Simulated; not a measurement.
## CH$_{3}$ClIn: geometry relaxation

System: CH$_{3}$ClIn, multiplicity 2.
Method: B3LYP/def2-SVP, UKS, core potentials def2-SVP.

Figures and captions count atoms from 1; the log counts them from 0 in places.

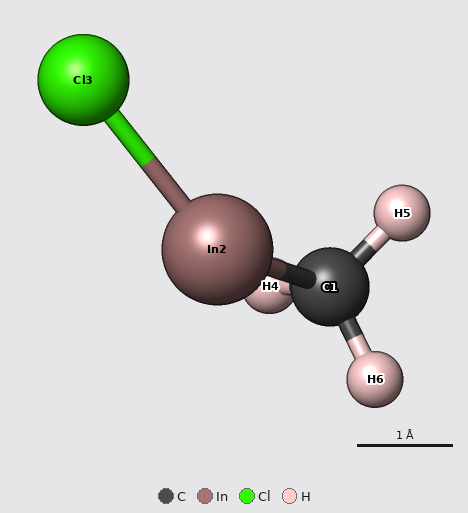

Fig. 1: The starting structure (ball-and-stick view, seen at a tilt; atoms are numbered from 1 in the order of the input). Sticks mark near contacts. Bond lengths as drawn: Cl–In 2.32 Å, C–H 1.09 Å and C–In 2.12 Å.

Input file
```yaml
crystal:
  periodic: [false, false, false]
  atoms:
    - {symbol: C, position_ang: [-0.390800, 0.951400, 0.427300]}
    - {symbol: In, position_ang: [0.391000, -0.846100, -0.384300]}
    - {symbol: Cl, position_ang: [-0.728400, -2.728700, -1.135500]}
    - {symbol: H, position_ang: [-1.112900, 1.373000, -0.270800]}
    - {symbol: H, position_ang: [-0.891300, 0.725700, 1.368500]}
    - {symbol: H, position_ang: [0.426300, 1.650400, 0.595200]}
basis:
  gaussian: {orbitals: def2-SVP}
magnetization: {spin_polarized: true, initial_magnetization: 1}
hamiltonian: {xc: {name: B3LYP}}
relax: {}
```

Launch command:
```bash
dft run job.yaml --threads 1 --pin off --max-ram 3480MiB --events-out events.jsonl --progress --plain --runs-dir runs
```

Log
```
The last accepted step is kept in runs//last_step.txt (removed where the run ends without a failure and the disk answers)
Functional definition: B3LYP
  name "B3LYP"
  parameter a0 = 0.2
  parameter ax = 0.72
  parameter ac = 0.81
  exchange = (1 - a0 - ax)*slater_x + ax*b88_x + a0*exact_x
  correlation = (1 - ac)*vwn_rpa_c + ac*lyp_c
863 factors; integrals over basis functions are off by at most 2.5e-4 eV
mean field evaluation 1: about -18773.2719 eV, gradient 3.7e1 eV
mean field evaluation 2: about -18764.0582 eV, gradient 5.0e1 eV
mean field evaluation 4: about -18780.3777 eV, gradient 3.6e0 eV
mean field evaluation 8: about -18780.4617 eV, gradient 4.6e-2 eV
mean field evaluation 16: about -18780.4617 eV, gradient 3.8e-5 eV
mean field -18780.46173843 eV, -690.1692390331 hartree, gradient 3.8e-5 eV, S^2 0.753668; 0 other end points of the search recorded, 0 dependent functions left out
the calculation of the forces begins
reference -18780.46196834 eV, -690.1692474823 hartree; 24, 23 occupied and 49, 50 virtual orbitals, 863 factors
relax step   1: F+E_penalty+E_count = -18780.46173843 eV  Δ(F+E_penalty+E_count) = +0.000e0 eV  max|allowed force component| = 1.652e0 eV/Å  Δτ_max = 0.0000 Å  (28 SCF iters, accepted)
these checks for a lower state are left out or cut short: starts, cluster_reference, orbital_swaps, neighbouring_geometries, increment
863 factors; integrals over basis functions are off by at most 2.6e-4 eV
mean field -18780.67813691 eV, -690.1771915307 hartree, gradient 1.8e-5 eV, S^2 0.755538; 0 other end points of the search recorded, 0 dependent functions left out
the calculation of the forces begins
reference -18780.67836881 eV, -690.1772000529 hartree; 24, 23 occupied and 49, 50 virtual orbitals, 863 factors
relax step   2: F+E_penalty+E_count = -18780.67813691 eV  Δ(F+E_penalty+E_count) = -2.164e-1 eV  max|allowed force component| = 3.843e-1 eV/Å  Δτ_max = 0.1739 Å  (31 SCF iters, accepted)
these checks for a lower state are left out or cut short: starts, cluster_reference, orbital_swaps, neighbouring_geometries, increment
863 factors; integrals over basis functions are off by at most 2.8e-4 eV
mean field -18780.70031914 eV, -690.1780067125 hartree, gradient 1.2e-5 eV, S^2 0.756512; 0 other end points of the search recorded, 0 dependent functions left out
the calculation of the forces begins
reference -18780.70055118 eV, -690.1780152400 hartree; 24, 23 occupied and 49, 50 virtual orbitals, 863 factors
relax step   3: F+E_penalty+E_count = -18780.70031914 eV  Δ(F+E_penalty+E_count) = -2.218e-2 eV  max|allowed force component| = 3.222e-1 eV/Å  Δτ_max = 0.1357 Å  (32 SCF iters, accepted)
these checks for a lower state are left out or cut short: starts, cluster_reference, orbital_swaps, neighbouring_geometries, increment
863 factors; integrals over basis functions are off by at most 2.7e-4 eV
mean field evaluation 32: about -18780.5152 eV, gradient 6.0e0 eV
mean field -18780.64252400 eV, -690.1758827804 hartree, gradient 1.8e-5 eV, S^2 0.759044; 0 other end points of the search recorded, 0 dependent functions left out
the calculation of the forces begins
reference -18780.64275619 eV, -690.1758913129 hartree; 24, 23 occupied and 49, 50 virtual orbitals, 863 factors
relax step   4: F+E_penalty+E_count = -18780.64252400 eV  Δ(F+E_penalty+E_count) = +5.780e-2 eV  max|allowed force component| = 9.214e-1 eV/Å  Δτ_max = 0.0855 Å  (32 SCF iters, rejected (line search))
these checks for a lower state are left out or cut short: starts, cluster_reference, orbital_swaps, neighbouring_geometries, increment
863 factors; integrals over basis functions are off by at most 2.7e-4 eV
mean field -18780.71025061 eV, -690.1783716871 hartree, gradient 1.7e-5 eV, S^2 0.756823; 0 other end points of the search recorded, 0 dependent functions left out
the calculation of the forces begins
reference -18780.71048250 eV, -690.1783802090 hartree; 24, 23 occupied and 49, 50 virtual orbitals, 863 factors
relax step   5: F+E_penalty+E_count = -18780.71025061 eV  Δ(F+E_penalty+E_count) = -9.931e-3 eV  max|allowed force component| = 6.024e-2 eV/Å  Δτ_max = 0.0413 Å  (32 SCF iters, accepted)
these checks for a lower state are left out or cut short: starts, cluster_reference, orbital_swaps, neighbouring_geometries, increment
863 factors; integrals over basis functions are off by at most 2.7e-4 eV
mean field -18780.71053823 eV, -690.1783822573 hartree, gradient 1.6e-5 eV, S^2 0.756778; 0 other end points of the search recorded, 0 dependent functions left out
the calculation of the forces begins
reference -18780.71077010 eV, -690.1783907782 hartree; 24, 23 occupied and 49, 50 virtual orbitals, 863 factors
relax step   6: F+E_penalty+E_count = -18780.71053823 eV  Δ(F+E_penalty+E_count) = -2.876e-4 eV  max|allowed force component| = 1.722e-2 eV/Å  Δτ_max = 0.0054 Å  (27 SCF iters, accepted)
these checks for a lower state are left out or cut short: starts, cluster_reference, orbital_swaps, neighbouring_geometries, increment
863 factors; integrals over basis functions are off by at most 2.7e-4 eV
mean field -18780.71056801 eV, -690.1783833516 hartree, gradient 2.1e-5 eV, S^2 0.756766; 0 other end points of the search recorded, 0 dependent functions left out
the calculation of the forces begins
reference -18780.71079982 eV, -690.1783918705 hartree; 24, 23 occupied and 49, 50 virtual orbitals, 863 factors
relax step   7: F+E_penalty+E_count = -18780.71056801 eV  Δ(F+E_penalty+E_count) = -2.978e-5 eV  max|allowed force component| = 8.558e-3 eV/Å  Δτ_max = 0.0077 Å  (26 SCF iters, accepted)
863 factors; integrals over basis functions are off by at most 2.7e-4 eV
mean field evaluation 64: about -18780.6909 eV, gradient 9.1e-1 eV
```

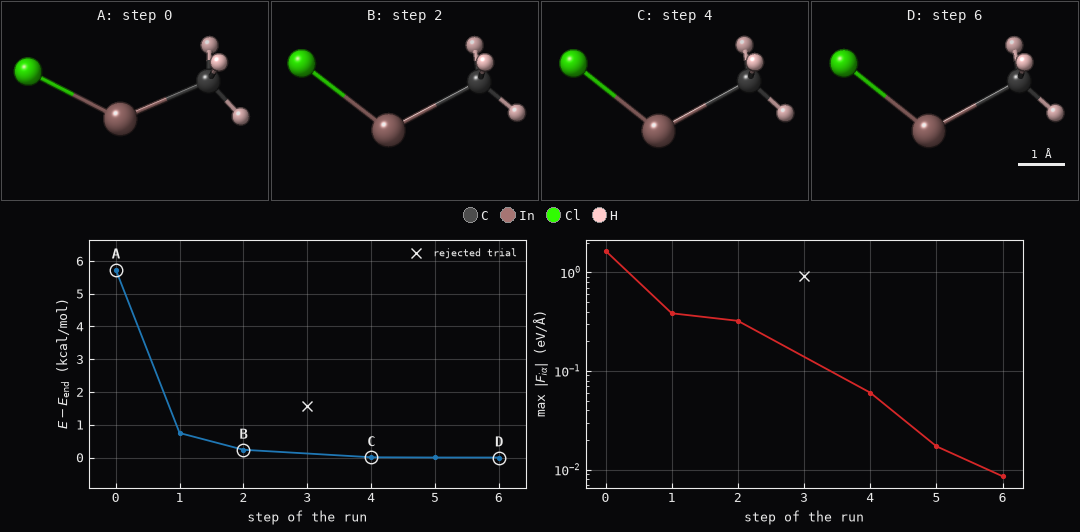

Fig. 2: Frames of the relaxation (ball-and-stick view, seen at a tilt) above the curves, on which the letters mark them (the first geometry is step 0 here and step 1 in the log).

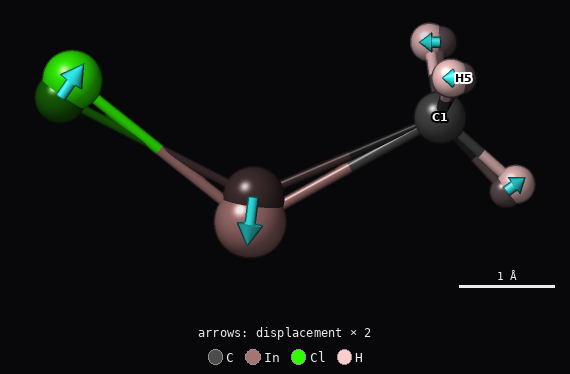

Fig. 3: Start (faint) and end (solid) with the displacements as teal arrows, magnified 2 times (ball-and-stick view, seen at a tilt). The two geometries are laid on each other by the best rigid fit. The largest move after the best rigid fit is that of In2, 0.27 Å. Largest moves by element: In 0.27 Å, Cl 0.22 Å, H 0.13 Å, C 0.02 Å. Among the contacts that change: C1–In2 2.122 → 2.286 Å, In2–Cl3 2.316 → 2.430 Å, C1–H4 1.089 → 1.099 Å. Among the angles that change: C1–In2–Cl3 129.4° → 112.4°, In2–C1–H4 109.1° → 105.4°, H4–C1–H5 109.2° → 111.6°. After 6 geometry steps the energy has fallen by 5.74 kcal/mol. Largest force component: 1.7 eV/Å at the start, 0.0086 eV/Å at the end. The line search rejected the trial step at point 3 (counted from 0) and went back. (Atoms are counted from 1 in the order of the input.)

```
mean field -18780.71056801 eV, -690.1783833516 hartree, gradient 2.1e-5 eV, S^2 0.756766; 1 other end points of the search recorded, 0 dependent functions left out
the calculation of the forces begins
reference -18780.71079982 eV, -690.1783918705 hartree; 24, 23 occupied and 49, 50 virtual orbitals, 863 factors
Total energy: -18780.71079982 eV, -690.1783918705 hartree
Atom 0 at    -0.393760     0.969129     0.434543 Å, force    -0.003422    -0.004264     0.000398 eV/Å
Atom 1 at     0.657950    -0.874993    -0.413888 Å, force    -0.008558    -0.006609    -0.002393 eV/Å
Atom 2 at    -0.907062    -2.613788    -1.073069 Å, force     0.006632     0.005639     0.002027 eV/Å
Atom 3 at    -1.114722     1.274425    -0.336350 Å, force     0.002323     0.001866    -0.003081 eV/Å
Atom 4 at    -0.898798     0.623761     1.347347 Å, force     0.002865    -0.000440     0.002251 eV/Å
Atom 5 at     0.350292     1.747166     0.641816 Å, force     0.000161     0.003807     0.000797 eV/Å
Dipole moment:     0.336450     0.571112     0.226702 e Å
```

Trajectory as extended XYZ (Å, eV, eV/Å), 7 frames, from step=1 to step=7
```
6
Properties=species:S:1:pos:R:3:forces:R:3 step=1 energy=-18780.46174
C    -0.3908    0.9514    0.4273   -0.5984   0.7640   0.3594
In    0.3910   -0.8461   -0.3843    1.6522  -0.0468  -0.1008
Cl   -0.7284   -2.7287   -1.1355   -0.8775  -1.0431  -0.4029
H    -1.1129    1.3730   -0.2708   -0.2649   0.1964  -0.2611
H    -0.8913    0.7257    1.3685   -0.1719  -0.0676   0.3642
H     0.4263    1.6504    0.5952    0.2606   0.1971   0.0412
6
Properties=species:S:1:pos:R:3:forces:R:3 step=2 energy=-18780.67814
C    -0.4083    0.9625    0.4319   -0.1451   0.3843   0.1775
In    0.5617   -0.8731   -0.4042    0.0519  -0.3218  -0.1406
Cl   -0.8167   -2.7476   -1.1380    0.0228   0.1346   0.0562
H    -1.1351    1.3819   -0.2762   -0.0105  -0.1041  -0.1682
H    -0.9109    0.7250    1.3790    0.0144  -0.1725   0.0535
H     0.4033    1.6771    0.6079    0.0665   0.0795   0.0216
6
Properties=species:S:1:pos:R:3:forces:R:3 step=3 energy=-18780.70032
C    -0.3771    0.9700    0.4338   -0.2345   0.3222   0.1019
In    0.6417   -0.8823   -0.4115   -0.0653  -0.1488  -0.0630
Cl   -0.9069   -2.6560   -1.0948    0.1246   0.1794   0.0709
H    -1.1151    1.2804   -0.3314    0.1976  -0.0741   0.1393
H    -0.8956    0.6353    1.3511    0.1199   0.0248  -0.1427
H     0.3469    1.7782    0.6532   -0.1424  -0.3035  -0.1065
6
Properties=species:S:1:pos:R:3:forces:R:3 step=4 energy=-18780.64252 accepted=F
C    -0.4422    1.0203    0.4576    0.7533  -0.9214  -0.2662
In    0.6782   -0.8704   -0.4187   -0.0395   0.1208   0.0556
Cl   -0.9092   -2.5918   -1.0588   -0.0507  -0.0636  -0.0248
H    -1.1071    1.2602   -0.3483   -0.6171   0.3231  -0.5238
H    -0.8933    0.6016    1.3412   -0.3938  -0.0991   0.5685
H     0.3673    1.7058    0.6275    0.3478   0.6401   0.1907
6
Properties=species:S:1:pos:R:3:forces:R:3 step=5 energy=-18780.71025
C    -0.3958    0.9687    0.4347    0.0286   0.0587   0.0157
In    0.6582   -0.8795   -0.4131   -0.0285   0.0182   0.0099
Cl   -0.9035   -2.6183   -1.0780    0.0037   0.0010   0.0001
H    -1.1192    1.2789   -0.3338    0.0354  -0.0190   0.0158
H    -0.9004    0.6308    1.3516    0.0210  -0.0066  -0.0242
H     0.3546    1.7451    0.6390   -0.0602  -0.0522  -0.0172
6
Properties=species:S:1:pos:R:3:forces:R:3 step=6 energy=-18780.71054
C    -0.3940    0.9704    0.4355   -0.0172  -0.0161  -0.0034
In    0.6537   -0.8779   -0.4121    0.0049   0.0095   0.0035
Cl   -0.9042   -2.6189   -1.0781   -0.0040   0.0004   0.0004
H    -1.1148    1.2763   -0.3356   -0.0013  -0.0059   0.0075
H    -0.8972    0.6274    1.3506    0.0004   0.0040  -0.0118
H     0.3504    1.7483    0.6400    0.0172   0.0081   0.0037
6
Properties=species:S:1:pos:R:3:forces:R:3 step=7 energy=-18780.71057
C    -0.3938    0.9691    0.4345   -0.0034  -0.0043   0.0004
In    0.6580   -0.8750   -0.4139   -0.0086  -0.0066  -0.0024
Cl   -0.9071   -2.6138   -1.0731    0.0066   0.0056   0.0020
H    -1.1147    1.2744   -0.3363    0.0023   0.0019  -0.0031
H    -0.8988    0.6238    1.3473    0.0029  -0.0004   0.0023
H     0.3503    1.7472    0.6418    0.0002   0.0038   0.0008
```

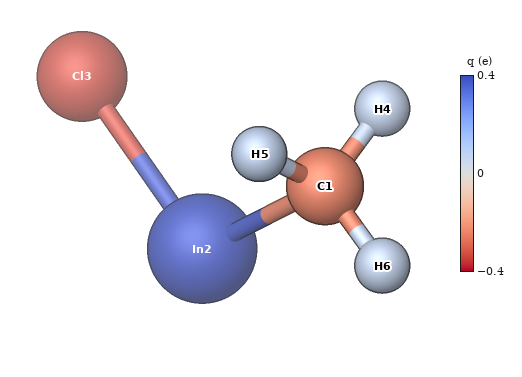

Fig. 4: Mulliken charges, as the colour of each atom (ball-and-stick view, seen at a tilt; atoms are numbered from 1 in the order of the input). By element: C −0.24, In +0.38, Cl −0.33 and H +0.06 to +0.07 e.

Summary

- outcome: converged
- total energy: −690.178392 hartree
- basis functions: 73
- largest force: 0.011 eV/Å
- ⟨S²⟩: 0.757
- SCF solution under orbital rotations: stable
- dipole moment: 3.36 D
- hardware: 1 thread of Arm Neoverse N1, 24 GiB of memory available, shared host
- wall time: 62 s
- peak memory: 0.2 GiB
